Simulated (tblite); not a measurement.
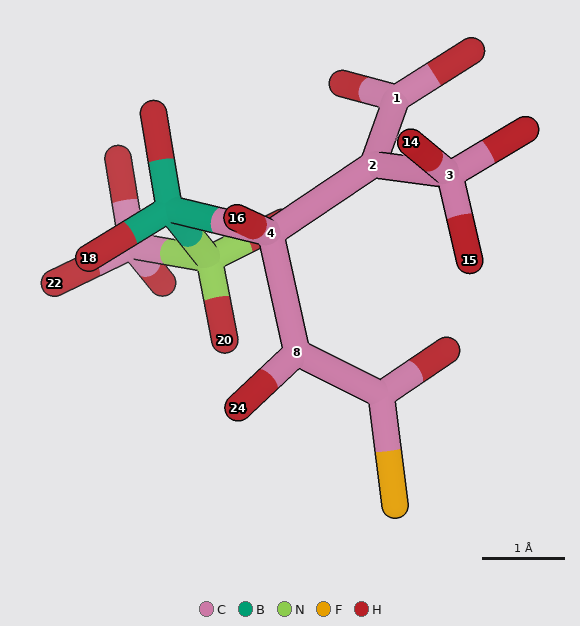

*The input geometry (stick view, seen at a tilt; atoms are numbered from 1 in the order of the input).*

# Frequency calculation, with input and output: C$_{7}$H$_{15}$BFN

The run: frequency calculation of C$_{7}$H$_{15}$BFN. Method and program: GFN2-xTB harmonic vibrations, gas phase (tblite 0.8.0).

It belongs to a series of runs on one base structure; here: H on C replaced by isopropenyl.

**Input**
```
{"job": {"kind": "ir", "xc": "GFN2-xTB", "basis": "xTB"}, "charge": 0, "multiplicity": 1}
C     -1.297574    -1.636635    -0.407594
C     -1.464743    -0.594497     0.391835
C     -2.847258    -0.150534     0.780052
C     -0.356272     0.227067     1.004713
B      1.189437    -0.362980     0.904802
N      1.645988    -0.140254    -0.644497
C      2.989243    -0.605929    -0.973447
C     -0.351827     1.615731     0.464591
C     -0.776863     1.957952    -0.740118
F     -0.640357     3.228552    -1.211355
H     -2.141074    -2.181267    -0.801087
H     -0.333525    -2.037855    -0.666867
H     -3.610179    -0.711557     0.245561
H     -2.993135    -0.303123     1.849269
H     -2.981763     0.910925     0.578500
H     -0.578657     0.301243     2.074310
H      1.246133    -1.526189     1.132525
H      1.940518     0.281316     1.566564
H      0.945577    -0.612598    -1.212183
H      1.554196     0.859015    -0.820698
H      3.246777    -0.404418    -2.015015
H      3.705068    -0.107548    -0.323137
H      3.051873    -1.676024    -0.786435
H      0.111907     2.373331     1.081706
H     -1.264424     1.320422    -1.462861
```

The first line tells a small driver script what to run in tblite; the rest is the geometry in Å.

Machine: 1 CPU thread, shared host.

Launch command:
```bash
OMP_NUM_THREADS=1 python <driver script> task.json out
```

**The program's output**
```
mode    cm-1     km/mol
  1      33.0      5.16
  2      48.5      0.78
  3      86.4      4.98
  4     123.0      3.60
  5     131.0     10.10
  6     146.9      3.68
  7     172.0      5.39
  8     208.2      1.44
  9     222.2      2.93
 10     259.4      9.63
 11     277.4      2.36
 12     316.5      3.03
 13     343.0      0.94
 14     433.4      0.35
 15     460.9      3.24
 16     527.9      1.61
 17     627.5      8.34
 18     659.2     14.97
 19     692.6     22.04
 20     715.3      9.18
 21     735.3      4.26
 22     777.3     15.92
 23     865.0     28.63
 24     885.4     20.65
 25     921.2     26.61
 26     937.1      2.70
 27     957.8      3.15
 28     990.1     22.36
 29    1012.5     23.29
 30    1029.3     25.20
 31    1033.8     19.59
 32    1044.8      4.09
 33    1057.6    129.71
 34    1095.3     66.17
 35    1105.1     88.70
 36    1118.1    144.69
 37    1159.3     61.38
 38    1219.0    115.71
 39    1221.6     20.21
 40    1229.7     50.52
 41    1241.6      3.74
 42    1250.8     52.73
 43    1267.2      1.38
 44    1316.5      9.86
 45    1399.9      6.28
 46    1412.1      2.08
 47    1430.5      6.02
 48    1467.9      5.03
 49    1483.2      3.18
 50    1485.1     17.91
 51    1491.0      4.07
 52    1506.0     35.61
 53    1695.7      5.33
 54    1726.6     29.84
 55    2467.1    224.92
 56    2499.5    198.82
 57    2932.2     44.99
 58    2991.8     39.92
 59    3002.1     28.96
 60    3022.2     29.46
 61    3035.2     35.88
 62    3044.2      7.41
 63    3049.3     12.53
 64    3069.5      3.91
 65    3081.1     68.87
 66    3093.0     45.30
 67    3119.5     68.90
 68    3327.9     15.00
 69    3345.1     22.91
```

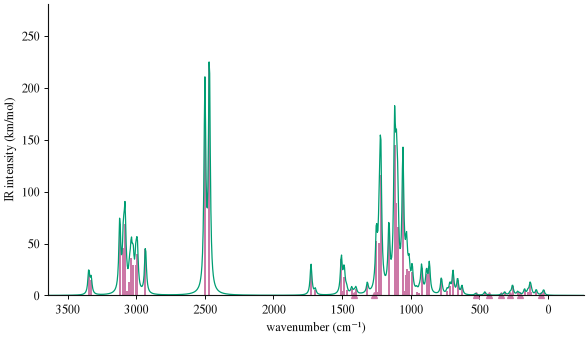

*Harmonic infrared spectrum, unscaled: sticks (degenerate modes added up, dark ones marked on the axis) with a Lorentzian envelope of 16 cm⁻¹ full width, scaled to the tallest stick.*

69 modes from 33 to 3345 cm⁻¹, none imaginary. The strongest line is at 2467 cm⁻¹ (225 km/mol).

**Summary**

- outcome: converged
- total energy: −856.4382 eV
- zero-point energy: 131.7120 kcal/mol
- wall time: 1.2 s
- peak memory: 0.18 GiB

Hardware used: one thread of Arm Neoverse V1. The machine was shared with other jobs.
